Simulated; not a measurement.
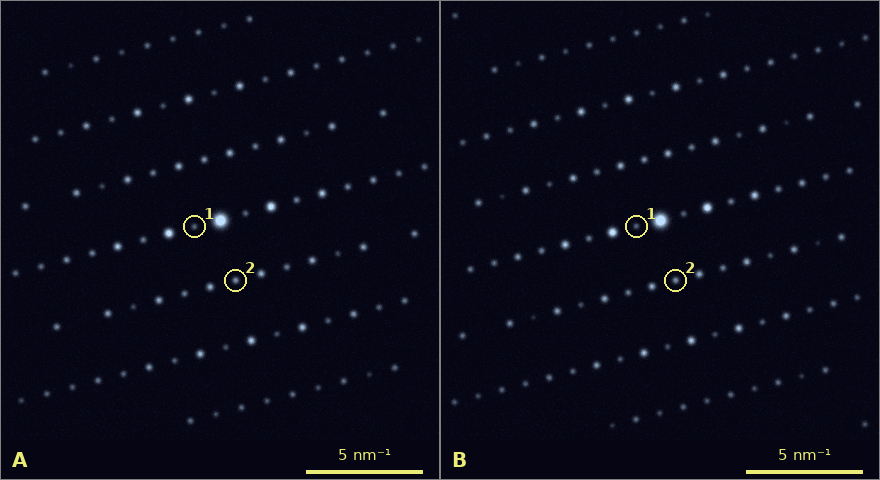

Kinematic electron diffraction patterns (300 kV, B = 0.5 Å², same scale) along [010] of the run's own cell, for the start and the end of one relaxation of GePtN4 with the program, DFT PBE, scalar-relativistic, plane waves, PAW. k mesh 10×10×4. The start is a generated model structure, and the relaxation ends in the nearest stationary point of its symmetry, not necessarily the ground state. Spot 1 is 0 0 -1 and spot 2 is -1 0 0 in both.

Start structure:

```
Ge Pt N
1.0
     3.70962    0.00000    0.00000
     0.00000    3.70962    0.00000
     0.00000    0.00000    8.75649
Ge Pt N
1 1 4
Direct
  0.50000 0.50000 0.50000
  0.00000 0.00000 0.00000
  0.50000 0.00000 0.00000
  0.00000 0.50000 0.00000
  0.00000 0.00000 0.43181
  0.00000 0.00000 0.56819
```

**Which pattern belongs to the start structure, and which to the relaxed one?**

A is the start: its cell gives d(1) = 8.756 Å, d(2) = 3.710 Å and an angle of 90.0°. B is the relaxed structure, with d(1) = 9.449 Å (+7.9 %), d(2) = 3.711 Å (+0.0 %) and 90.0°.

**What did the relaxation do to the structure and the energy?**

The volume changed by +8.0 % to 21.69 Å³ an atom; with the mean shift removed, the atoms moved by up to 0.05 Å relative to the cell; the space group stayed P4/mmm (No. 123); the free energy fell by 1.7 meV an atom. Relaxed cell: a = 3.711 Å, b = 3.711 Å, c = 9.449 Å, α = 90.00°, β = 90.00°, γ = 90.00°.

Time and hardware: the PBE cell relaxation behind this (6 atoms in its input) took 4.3 min (wall time) on one thread of Arm Neoverse V1, with a peak memory of 0.51 GiB. Command: `dft run input.yaml --threads 1 --pin off --max-ram 2560MiB --backend cpu --events-out ev --progress --plain --runs-dir out`. The host was shared, so the time is rough. The program was a development build.
